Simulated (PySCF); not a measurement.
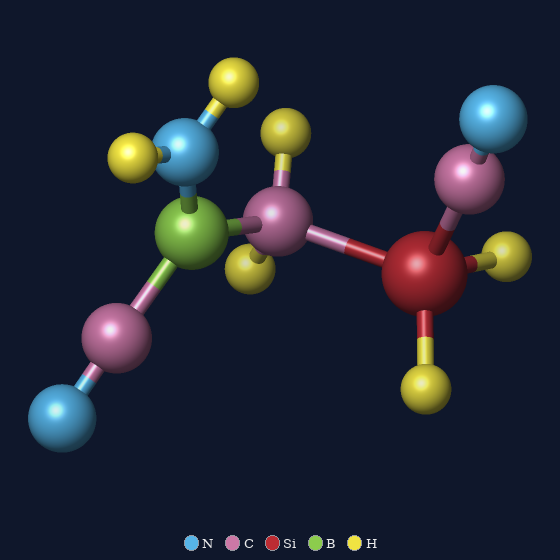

Geometry used (C₃H₆BN₃Si, SMILES N#C[SiH2]CB(N)C#N).

Vertical TDDFT excitations, ωB97X-D/def2-SVPD with PySCF 2.14.0, at a GFN2-xTB geometry (no frequency check), gas phase.

Where does it absorb, and how strongly?

Answer. The lowest singlet lies at 6.41 eV (194 nm, f = 0.008); the brightest of the first 8 is S2 at 6.95 eV (178 nm), f = 0.128, mainly HOMO → LUMO (78 %). No singlet lies below 3.1 eV (beyond 400 nm), so at this level no vertical transition falls in the visible.


```tsv
state	E (eV)	λ (nm)	f	main character
S1	6.41	194	0.008	HOMO−1 → LUMO (48 %)
S2	6.95	178	0.128	HOMO → LUMO (78 %)
S3	7.22	172	0.041	HOMO−1 → LUMO (16 %)
S4	7.32	169	0.049	HOMO−5 → LUMO (22 %)
S5	7.53	165	0.023	HOMO−5 → LUMO (27 %)
S6	7.58	164	0.011	HOMO−3 → LUMO+2 (18 %)
S7	7.61	163	0.013	HOMO−4 → LUMO (19 %)
S8	7.85	158	0.007	HOMO → LUMO+3 (28 %)
```

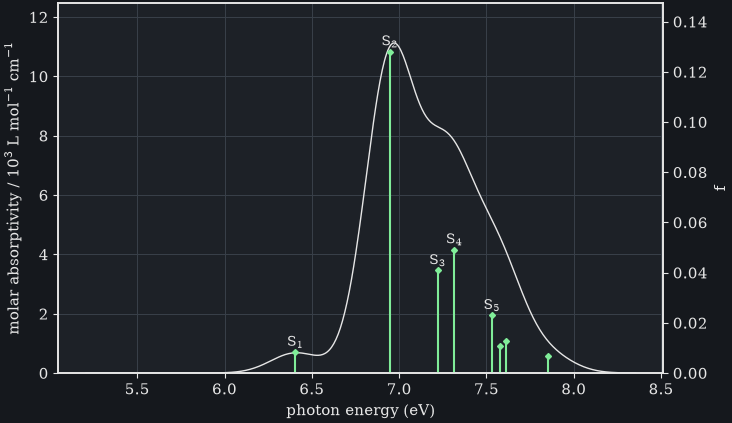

The lowest 8 singlet states are shown; each is broadened by a Gaussian of 1/e half-width 0.20 eV. Sticks give oscillator strengths (right axis).

Caveats: the tight-binding geometry is rougher than a DFT one and adds to the error; one conformer of a flexible molecule; core orbitals are frozen in the response.

Run time: the TDDFT wB97X-D/def2-SVPD run behind this (14 atoms in its input) took 97 s on one thread (processor not recorded).
